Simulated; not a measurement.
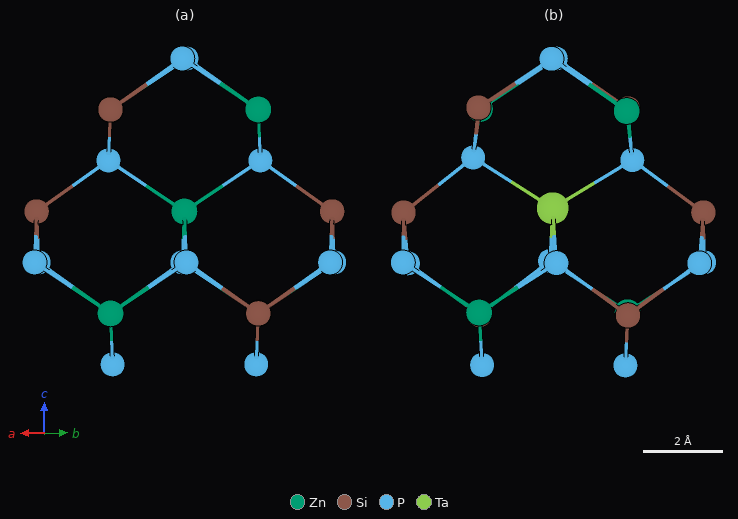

Left: perfect ZnSiP₂. Right: the same region with one point defect, after relaxing the atoms in a supercell of 64 sites. A ball-and-stick model of the atoms within 4.6 Å of one point, in a slice 4.2 Å thick across the line of sight, seen along [110].

Theory: DFT, PBEsol, PAW, plane waves. Set-up: plane-wave cutoff 420 eV; k-point mesh 1 × 1 × 1; mesh shifted by (0.25, 0.25, 0.25); collinear spin. Fermi-Dirac smearing of 0.01 eV. The axes drawn are those of the host's conventional cell.

**Which defect is it?**

A zinc atom is replaced by tantalum.

The charge state of the cell is 0.

**What does the relaxation do around it?**

In the host the Zn atom has 4 P at 2.34 Å; the Ta atom ends with 4 P at 2.37 to 2.42 Å. Of the host's atoms, a phosphorus atom moves furthest from its site, by 0.14 Å. The Ta atom itself moves 0.09 Å from where it was put. The cell's net moment is 1.00 μB.

Cost: the PBEsol relaxation behind this (64 atoms in its input) took 13 s (wall time) on one NVIDIA GB300 GPU, with 8 threads of Arm Neoverse V2. The machine was shared, so the time is rough. The program was a development build.
